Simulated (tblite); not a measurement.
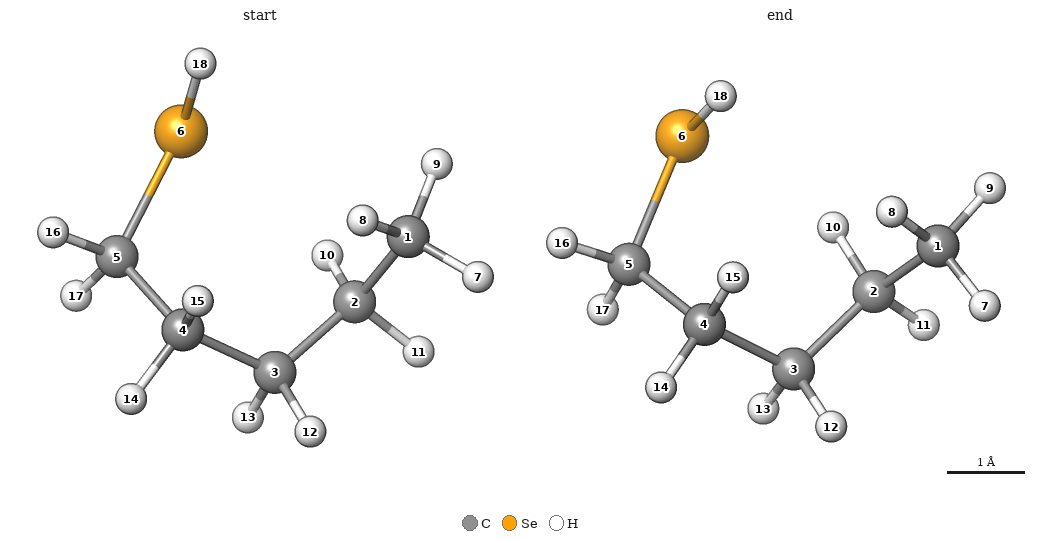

The structure of C₅H₁₂Se (charge +1, multiplicity 2) before (left) and after (right) a relaxation, at one scale.

The picture is a ball-and-stick view, seen face on.

Theory: tblite, GFN2-xTB geometry optimisation, gas phase. 

### What changed between the two?

After 84 geometry steps the energy has fallen by 0.758 eV. H9 moves most after the best rigid fit: 0.57 Å. By element the largest moves are H 0.57 Å, Se 0.33 Å, C 0.20 Å. Some distances before and after: Se6–H10 2.594 → 2.305 Å, Se6–H18 1.537 → 1.460 Å, C2–C3 1.469 → 1.518 Å, C2–H11 1.140 → 1.092 Å. Among the angles between lasting bonds that change: C5–Se6–H18 109.0° → 95.4°, C1–C2–H11 103.7° → 109.9°, Se6–C5–H17 112.0° → 105.9°. Among other motions, groups turn about C1–C2 by about 30°, C5–Se6 by about 25°. Cost: 0.78 s on 1 thread of Arm Neoverse N1 (shared host).
